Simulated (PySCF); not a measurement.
## Run report: C$_{4}$H$_{10}$FGe, EPR calculation

- system: C$_{4}$H$_{10}$FGe, multiplicity 2
- method: UKS B3LYP, def2-TZVP-core on Ge, pcH-1 on C F H, non-relativistic, mean-field spin-orbit, GIAO (PySCF 2.14.0)

It belongs to a series of runs on one base structure; here: H removed from Ge.

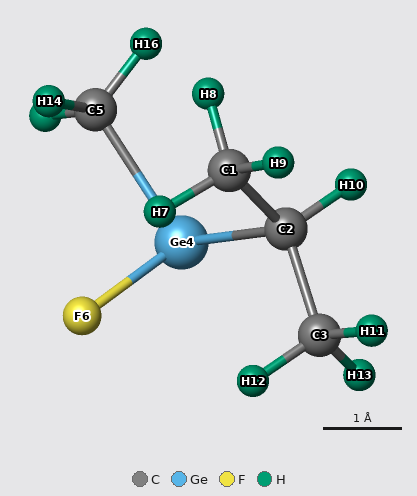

Figure 1. The structure (ball-and-stick view, seen at a tilt; atoms are numbered from 1 in the order of the input). Sticks mark near contacts.

**Results in brief**

- outcome: converged
- total energy: −2335.391632 hartree
- ⟨S²⟩: 0.753
- isotropic g: 2.0050
- hardware: 1 CPU thread, shared host
- wall time: 2.7 min
- peak memory: 1.3 GiB

**Input file**
```
{"job": {"kind": "epr", "basis": "pcH-1"}, "charge": 0, "multiplicity": 2}
C     -0.611278     1.159347     0.504448
C     -0.786553    -0.339573     0.485781
C     -2.039228    -0.786434    -0.229668
Ge     0.932721    -1.147914    -0.526502
C      2.628629    -0.079996    -0.035924
F      0.640591    -0.305753    -2.129250
H     -0.543979     1.545776    -0.510555
H      0.286796     1.443625     1.049827
H     -1.468603     1.630644     0.990825
H     -0.741147    -0.754048     1.494652
H     -2.926202    -0.375240     0.255505
H     -2.025756    -0.439813    -1.261375
H     -2.121449    -1.872711    -0.228414
H      2.496934     0.935537    -0.394548
H      3.497779    -0.518688    -0.516158
H      2.773146    -0.085814     1.039945
```

The first line tells a small driver script what to run in PySCF; the rest is the geometry in Å.

Run as:
```bash
OMP_NUM_THREADS=1 python <driver script> task.json out
```

**What the program printed**
```
UKS, coarse grid
  cycle   1  E = -2335.18753542  |g| = 1.44e+00
  cycle   2  E = -2334.53702038  |g| = 1.69e+00
  cycle   3  E = -2335.25234037  |g| = 6.74e-01
  cycle   4  E = -2335.38173859  |g| = 1.87e-01
  cycle   5  E = -2335.38995529  |g| = 6.45e-02
  cycle   6  E = -2335.39148561  |g| = 1.71e-02
  cycle   7  E = -2335.39161001  |g| = 6.21e-03
  cycle   8  E = -2335.39162656  |g| = 2.27e-03
  cycle   9  E = -2335.39162944  |g| = 8.38e-04
UKS, final grid
  cycle   1  E = -2335.39163150  |g| = 1.24e-03
  cycle   2  E = -2335.39163022  |g| = 2.27e-03
  cycle   3  E = -2335.39163209  |g| = 1.48e-04
  cycle   4  E = -2335.39163210  |g| = 4.95e-05
  cycle   5  E = -2335.39163210  |g| = 2.70e-05
E = -2335.39163210 Eh   <S^2> = 0.7534 (exact 0.7500)
g shifts (ppm)      1          2          3
  rmc          -180       -180       -180
  gc             -0          9         -2
  oz_so      -11232        833      19019
  total      -11412        663      18838
hyperfine (MHz)  atom isotope    a_iso     a_fc   dipolar eigenvalues
    0   13C       7.34       7.33     -2.44     -2.28      4.72
    1   13C      70.94      70.87    -20.06    -19.87     39.92
    2   13C      -7.00      -6.99     -0.82     -0.55      1.37
    3  73Ge    -193.33    -196.08    -54.93     25.50     29.43
    4   13C      58.70      58.58    -10.60     -9.68     20.28
    5   19F      72.78      63.09   -117.52   -104.70    222.22
    6    1H       5.71       5.71     -2.89     -1.05      3.94
    7    1H       6.16       6.17     -3.28     -0.80      4.07
    8    1H      54.24      54.25     -2.53     -0.46      2.98
    9    1H      -8.96      -8.97     -9.35     -1.24     10.59
   10    1H      15.37      15.38     -1.91     -0.81      2.72
   11    1H       3.64       3.64     -2.49     -1.05      3.55
   12    1H       1.36       1.38     -2.80     -0.97      3.77
   13    1H      24.01      23.99     -5.74      0.38      5.36
   14    1H      -5.82      -5.77     -6.11     -2.52      8.63
   15    1H       0.19       0.15     -5.44     -0.61      6.04
```

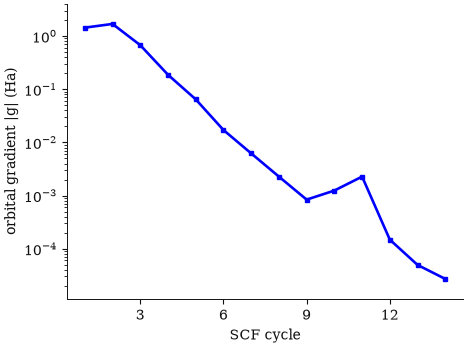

Figure 2. Convergence of the self-consistent field: orbital gradient |g| against the SCF cycle. All cycles printed in the log are drawn one after another.

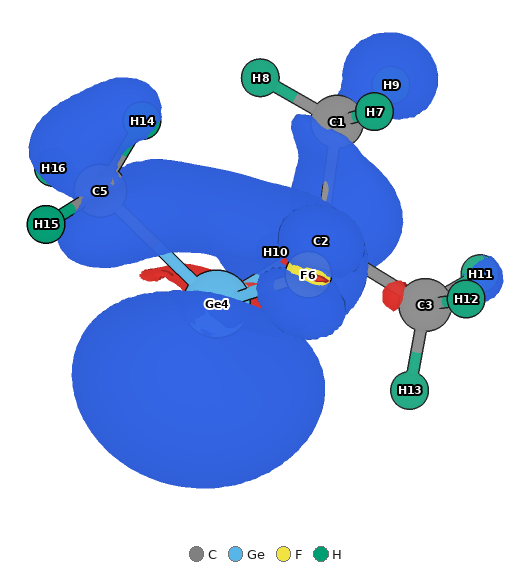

Figure 3. Isosurfaces of the spin density (α minus β) at +0.008 (blue) and −0.008 e/Å³ (red), seen at a tilt. The unpaired spin (1 electron) lies mostly on Ge4 (about 0.6), C2 (about 0.2) and C5 (about 0.1), in electrons by Hirshfeld's partition.

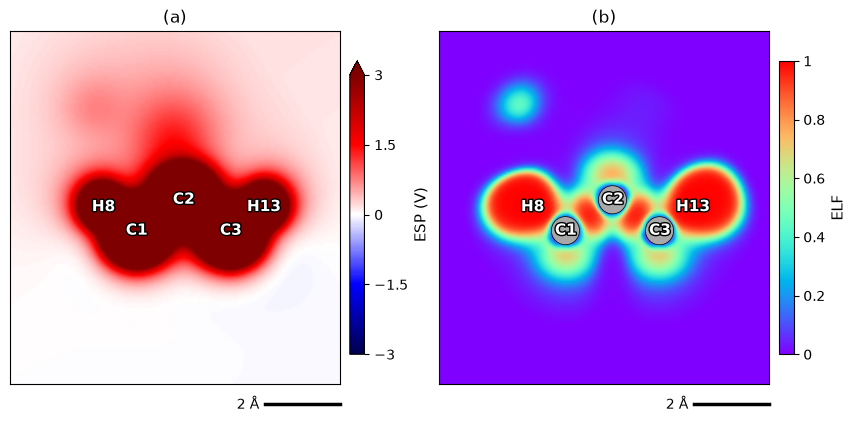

Figure 4. (a) molecular electrostatic potential; (b) ELF on the plane of atoms C1, C2 and C3. Grey discs, where drawn, cover atomic cores. Atoms in the plane: C and H. C–C (1.51 Å): the ELF peaks at about 0.95 between the atoms, as expected for localised, shared-pair bonding. C–H (1.09 Å): the ELF climbs to about 1 towards the hydrogen, as it does in any bond to H; a covalent bond by its length. The potential has no marked negative region in this plane.

Hardware: one thread of Arm Neoverse V2. The machine was shared with other jobs.
